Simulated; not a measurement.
# HfN/PtO₂/HfN, plane by plane

A film of PtO₂ between HfN on both sides, with empty space beyond the electrodes. The atoms were relaxed with PBE with D3(BJ) dispersion.

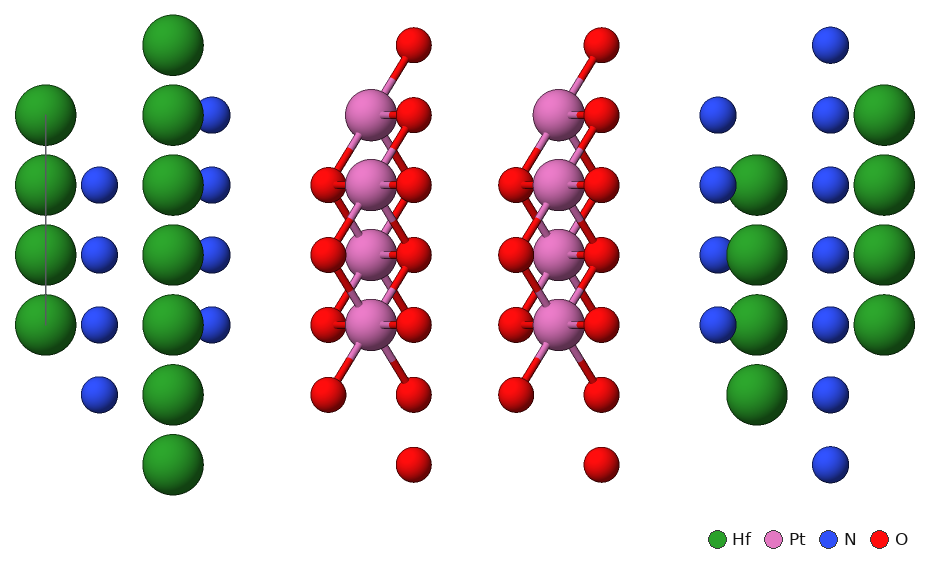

Left to right the picture shows four planes of HfN, six planes that each hold Pt or O, and four planes of HfN. From its first to its last plane the PtO₂ film measures 6.09 Å. On both sides the electrode's nearest plane stands 2.60 Å away. To share one net in the plane, the materials are stretched (+) or compressed (−) along the interface: HfN by −2.6 %.

```
plane  atoms  distance to the next (Å)
    1   1 Hf                      1.20
    2    1 N                      1.64
    3   1 Hf                      0.87
    4    1 N                      2.60
    5    1 O                      0.95
    6   1 Pt                      0.95
    7    1 O                      2.29
    8    1 O                      0.95
    9   1 Pt                      0.95
   10    1 O                      2.60
   11    1 N                      0.87
   12   1 Hf                      1.64
   13    1 N                      1.20
   14   1 Hf
```

Measured cost: 85 s on 4 threads of Arm Neoverse V1, shared host (relaxation of atoms, PBE+D3(BJ), Hf2PtN2O2, 14 atoms, k-mesh 8×8×1, cutoff 420 eV).
